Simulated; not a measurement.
# Calculations on CH5BrF2Si

Part 1: Relaxation

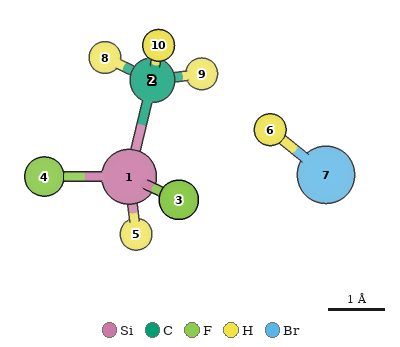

CH5BrF2Si, before the relaxation. A ball-and-stick model, seen at a tilt.

The run was meant to prepare an end point of a later path (reaction) calculation, from a guessed geometry; whether the relaxed structure still is that end point isn't judged here.

All numbers below come from RKS r2SCAN/def2-SVP.

Input
```yaml
crystal:
  periodic: [false, false, false]
  atoms:
    - { symbol: Si, position_ang: [-0.486033, -0.961197, -0.095038] }
    - { symbol: C, position_ang: [0.637498, 0.185664, 0.851526] }
    - { symbol: F, position_ang: [-0.08393, -0.915847, -1.664418] }
    - { symbol: F, position_ang: [-0.161305, -2.467748, 0.397553] }
    - { symbol: H, position_ang: [-1.939557, -0.737396, 0.041727] }
    - { symbol: H, position_ang: [0.223588, 1.411696, -1.146871] }
    - { symbol: Br, position_ang: [-0.859343, 2.293495, -1.62022] }
    - { symbol: H, position_ang: [0.646261, -0.143199, 1.908819] }
    - { symbol: H, position_ang: [0.347598, 1.247714, 0.848155] }
    - { symbol: H, position_ang: [1.675323, 0.086918, 0.478568] }
basis:
  gaussian: { orbitals: def2-SVP }
hamiltonian:
  xc: r2scan
relax:
  f_tol: 0.03
  max_steps: 50
```

Command:
```bash
dft run input.yaml --threads 4 --pin off --max-ram 5120MiB --backend cpu --events-out ev --progress --plain --runs-dir out
```

Question: Where does the relaxation end?

Answer: Over 10 accepted moves (11 points after the start) the energy falls by 26.5 kJ/mol. Largest force component: 0.83 eV/Å at the start, 0.013 eV/Å at the end. The line search rejected the trial step at point 10 of the run, counted from 0. H6 moves most after the best rigid fit: 1.10 Å. Largest moves by element: H 1.10 Å, Br 0.41 Å, F 0.32 Å, C 0.26 Å, Si 0.14 Å. Near-neighbour distances that change, for instance: H6–Br7 1.475 → 1.429 Å, Si1–C2 1.864 → 1.841 Å, Si1–F3 1.621 → 1.635 Å, C2–H10 1.107 → 1.102 Å. Among the angles between lasting bonds that change: Si1–C2–H9 115.7° → 110.6°, Si1–C2–H8 107.9° → 111.1°, C2–Si1–F4 107.3° → 110.3°. Cost: 50 s on 4 threads of Arm Neoverse N1, with other jobs on the host, peak memory 0.21 GiB.

Step by step:

| step | E − E(0), kJ/mol | largest force component, eV/Å | note |
| --- | --- | --- | --- |
| 0 | 0.00 | 0.8309 |  |
| 1 | -10.28 | 0.2528 |  |
| 2 | -14.28 | 0.1750 |  |
| 3 | -18.02 | 0.1284 |  |
| 4 | -19.36 | 0.6840 |  |
| 5 | -23.77 | 0.1402 |  |
| 6 | -25.28 | 0.2497 |  |
| 7 | -26.02 | 0.1191 |  |
| 8 | -26.25 | 0.1029 |  |
| 9 | -26.47 | 0.0415 |  |
| 10 | -26.46 | 0.1553 | rejected |
| 11 | -26.51 | 0.0129 |  |

Final geometry:

```xyz
10

Si   -0.4021   -0.9616    0.0117
C     0.6916    0.0688    1.0757
F    -0.0857   -0.6200   -1.5552
F    -0.0429   -2.5283    0.1890
H    -1.8593   -0.8024    0.2133
H    -0.3486    1.3246   -2.0846
Br   -0.7285    2.6598   -1.7439
H     0.5229   -0.1447    2.1430
H     0.5031    1.1401    0.9033
H     1.7496   -0.1362    0.8475
```

The end point in the same view:

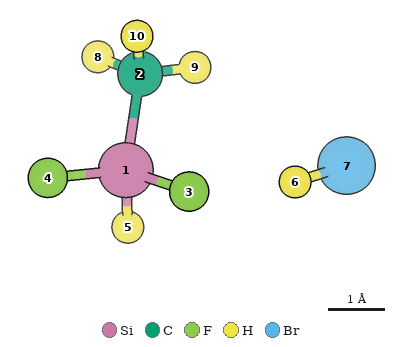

Part 2: Relaxation

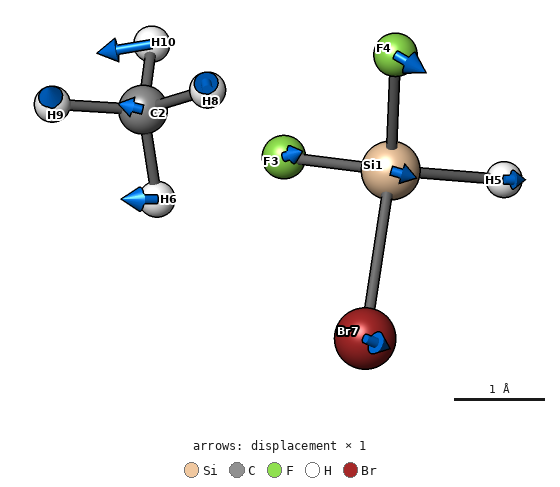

This is a relaxation of CH5BrF2Si. The starting structure is drawn; blue arrows show the displacements, at their true length. The two geometries are superimposed by the best rigid fit.

Style: ball-and-stick. Shown at a tilt.

The run was meant to prepare an end point of a later path (reaction) calculation, from a guessed geometry; whether the relaxed structure still is that end point isn't judged here.

Theory: RKS r2SCAN/def2-SVP. (no spin polarisation; force threshold 0.03 eV/Å; at most 50 steps)

### Atoms of which element are displaced furthest, and by how much?

Hydrogen: up to 0.64 Å, against 0.43 Å for fluorine.

### Describe the change and its energy.

The energy falls by 0.184 eV in 14 accepted moves (16 points after the start). Largest force component: 1 eV/Å at the start, 0.01 eV/Å at the end. The line search rejected the trial steps at points 11, 12 of the run, counted from 0. The forces were under the threshold at step 5 (counted from 0), but the run went on from there. The largest move after the best rigid fit is that of H10, 0.64 Å. Largest moves by element: H 0.64 Å, F 0.43 Å, Br 0.39 Å, Si 0.32 Å, C 0.30 Å. Some distances before and after: Si1–Br7 2.274 → 2.192 Å, C2–H6 1.084 → 1.098 Å. Among the angles between lasting bonds that change: H5–Si1–Br7 109.0° → 111.6°, F3–Si1–F4 109.8° → 107.6°. Cost: 68 s on 4 threads of Arm Neoverse N1, with other jobs on the host, peak memory 0.21 GiB.

Limits of the set-up: the start holds two separate molecules, 2.5 Å apart at their closest, whose relative position is a soft coordinate and is computed without a dispersion correction.

Part 3: Path

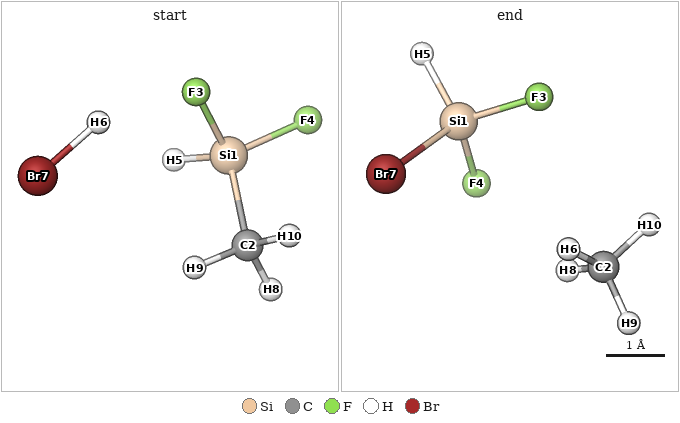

The two relaxed end points of a path for CH$_{5}$BrF$_{2}$Si. A ball-and-stick model, seen at a tilt.

Method: RKS r2SCAN/def2-SVP.

Run with 7 movable images; climbing image; force threshold 0.03 eV/Å; iteration limit 60.

Start:
```xyz
10

Si   -0.3999   -0.9626   -0.0029
C     0.6765    0.0602    1.0858
F    -0.0628   -0.6055   -1.5620
F    -0.0394   -2.5300    0.1646
H    -1.8601   -0.8086    0.1801
H    -0.3231    1.3434   -2.0767
Br   -0.7109    2.6744   -1.7287
H     0.4937   -0.1637    2.1486
H     0.4879    1.1326    0.9208
H     1.7381   -0.1402    0.8702
```

End:
```xyz
10

Si   -1.4185   -0.9441   -0.8608
C     1.4272    0.8196    0.8577
F     0.1007   -1.0771   -1.3684
F    -1.4272   -1.2164    0.7248
H    -2.2537   -1.9499   -1.5356
H     1.0904    1.4282    0.0076
Br   -2.1360    1.0909   -1.2453
H     0.5613    0.3480    1.3414
H     1.9454    1.4610    1.5827
H     2.1103    0.0398    0.4959
```

**What barrier does the band find between them, and by what path?**

The highest point, image 4, lies 160.0 kJ/mol above the start and 234.0 kJ/mol above the end; the end is at −74.0 kJ/mol relative to the start. Breaking: H6–Br7 (1.43 → 1.87 at the top → 3.48 Å), Si1–C2 (1.84 → 2.08 at the top → 3.76 Å). Forming: C2–H6 (3.56 → 1.28 at the top → 1.10 Å), Si1–Br7 (4.04 → 2.64 at the top → 2.19 Å). The band converged in 16 iterations, with a climbing image at the top. At the top, the vibrational analysis gives one imaginary mode (523i cm⁻¹), as a transition state must have.

Energies of the converged images:

```tsv
image	path (Å)	E (kJ/mol)
0	0.00	0.0
1	0.85	6.2
2	1.69	23.6
3	2.54	63.5
4	3.38	160.0
5	4.60	47.7
6	5.82	-53.0
7	7.04	-71.7
8	8.26	-74.0
```

The geometry at the top of the path:

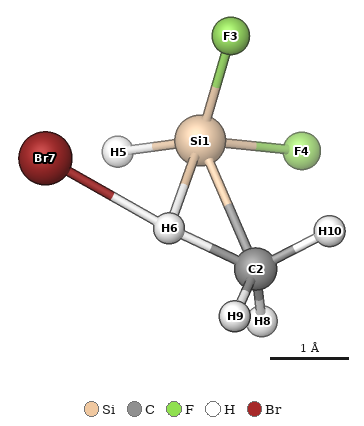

The run took 7.4 min on 4 threads of Arm Neoverse N1, on a shared host, peak memory 0.23 GiB.
